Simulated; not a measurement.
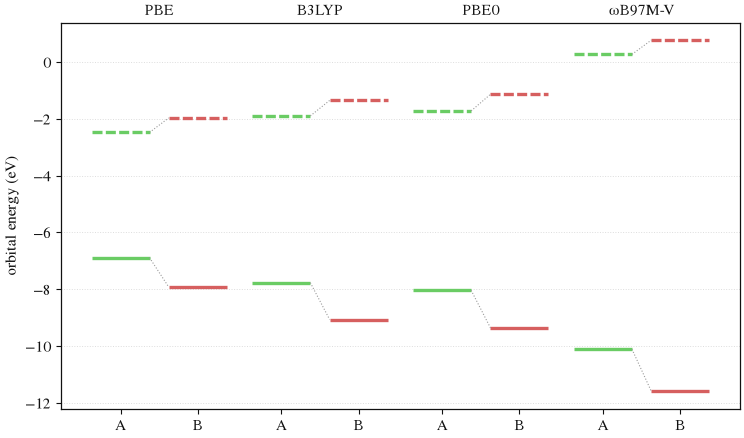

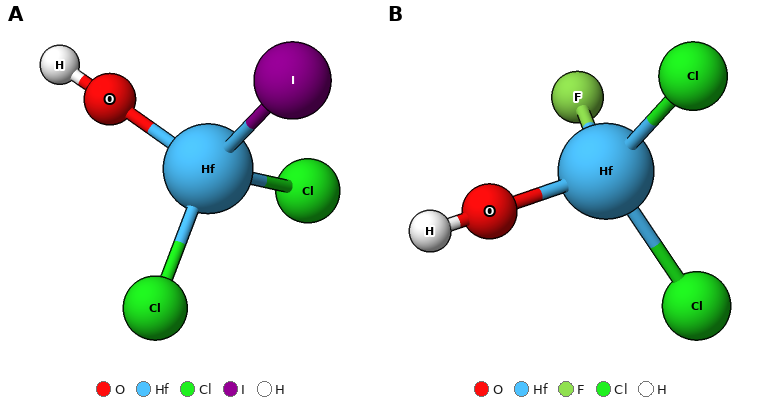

One change: A, HfHOICl₂ (SMILES [OH][Hf]([Cl])([Cl])[I]), becomes B, HfHOCl₂F (SMILES [OH][Hf]([F])([Cl])[Cl]). I on Hf is replaced by F. HOMO (solid) and LUMO (dashed) computed in def2-TZVPP at PBE0-D4/def2-TZVP geometries, both minima by their frequencies, gas phase. Empty levels above zero depend strongly on the basis.

Question: What does the change do to HOMO and LUMO?

Answer: PBE: the HOMO falls by 1.04 eV, the LUMO rises by 0.51 eV, and the separation goes from 4.41 to 5.96 eV. B3LYP: the HOMO falls by 1.30 eV, the LUMO rises by 0.55 eV, and the separation goes from 5.87 to 7.71 eV. PBE0: the HOMO falls by 1.32 eV, the LUMO rises by 0.58 eV, and the separation goes from 6.32 to 8.22 eV. ωB97M-V: the HOMO falls by 1.48 eV, the LUMO rises by 0.50 eV, and the separation goes from 10.38 to 12.36 eV.

Question: Do the functionals agree on the effect?

Answer: They agree on the direction for both levels; the HOMO shift lies between −1.48 and −1.04 eV and the LUMO shift between 0.50 and 0.58 eV, while the separations themselves differ by up to 6.4 eV between functionals.

Known limits of this run: core potentials past krypton; spin-orbit coupling is left out, and with I and Hf it can shift these values.
